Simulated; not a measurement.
# Charge states of N_C in C

N on a C site (N_C) in C (Fd3̄m), in a supercell of 216 atoms. The total energies were computed with PBEsol. Formation energies are given with chemical potentials of the pure elements. The solid line is the lowest formation energy, dotted lines continue each charge state, and the slope is the charge.

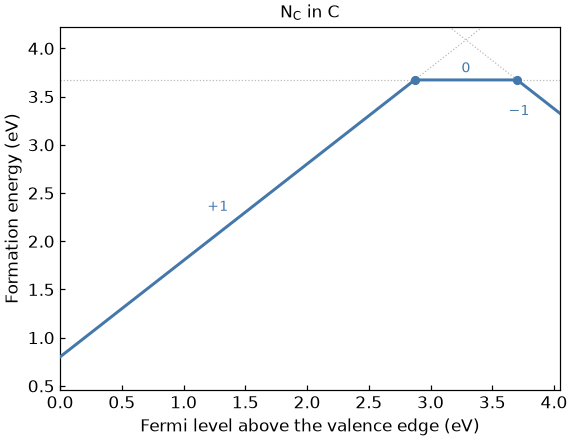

From the valence edge to the conduction edge the lowest charge state goes +1 → 0 → −1. The transition levels are ε(+1/0) = 2.87 eV and ε(0/−1) = 3.70 eV above the valence edge.

Charge states from +1 to −1 were run. Charged states carry corrections for the periodic images and the potential's zero, of up to 0.31 eV. PBEsol gives a gap of 4.05 eV, probably less than the measured one, and it can misplace deep levels by an eV or more. N is taken from the pure element. If one of its compounds is more stable under these conditions, the defect costs more, by the same amount in every charge state.

Wall times in the study that this comes from, which may hold more runs than are used here, on shared hosts:

| run | level | formula | atoms | charge | k-mesh | cutoff | hardware | wall time |
| --- | --- | --- | --- | --- | --- | --- | --- | --- |
| SCF | PBEsol | C | 2 | 0 | 13×13×13 | 420 eV | 10 threads of AMD EPYC 7R13 (Zen 3) | 0.22 s |
| SCF | PBEsol | C | 216 | 0 | 1×1×1 | 420 eV | 1 × NVIDIA H100 80GB HBM3 with 10 threads of AMD EPYC 7R13 (Zen 3) | 1.9 s |
| relaxation of atoms | PBEsol | C215N | 216 | -1 | 1×1×1 | 420 eV | 1 × NVIDIA H100 80GB HBM3 with 10 threads of AMD EPYC 7R13 (Zen 3) | 20 s |
| relaxation of atoms | PBEsol, spin-polarised | C215N | 216 | 0 | 1×1×1 | 420 eV | 1 × NVIDIA H100 80GB HBM3 with 10 threads of AMD EPYC 7R13 (Zen 3) | 16 s |
| relaxation of atoms | PBEsol | C215N | 216 | +1 | 1×1×1 | 420 eV | 1 × NVIDIA H100 80GB HBM3 with 10 threads of AMD EPYC 7R13 (Zen 3) | 10 s |
| relaxation of atoms | PBEsol | C | 8 | 0 | 3×3×3 | 420 eV | 10 threads of AMD EPYC 7R13 (Zen 3) | 0.39 s |
| SCF, from a saved state | PBEsol | C215N | 216 | -1 | 2×2×2 | 420 eV | 1 × NVIDIA H100 80GB HBM3 with 10 threads of AMD EPYC 7R13 (Zen 3) | 9.5 s |
| SCF and fields at the nuclei, from a saved state | PBEsol, spin-polarised | C215N | 216 | 0 | 2×2×2 | 420 eV | 1 × NVIDIA H100 80GB HBM3 with 10 threads of AMD EPYC 7R13 (Zen 3) | 22 s |
| SCF, from a saved state | PBEsol | C215N | 216 | +1 | 2×2×2 | 420 eV | 1 × NVIDIA H100 80GB HBM3 with 10 threads of AMD EPYC 7R13 (Zen 3) | 5.6 s |
| SCF and bands | PBEsol | C | 8 | 0 | 6×6×6 | 420 eV | 10 threads of AMD EPYC 7R13 (Zen 3) | 0.79 s |
| place-levels (post-processing) | PBEsol | C215N | 216 | 0 | – | – | 10 threads of AMD EPYC 7R13 (Zen 3) | 0.42 s |

Each time is that of one step. Some steps read the files of earlier runs, which need not all be listed here.
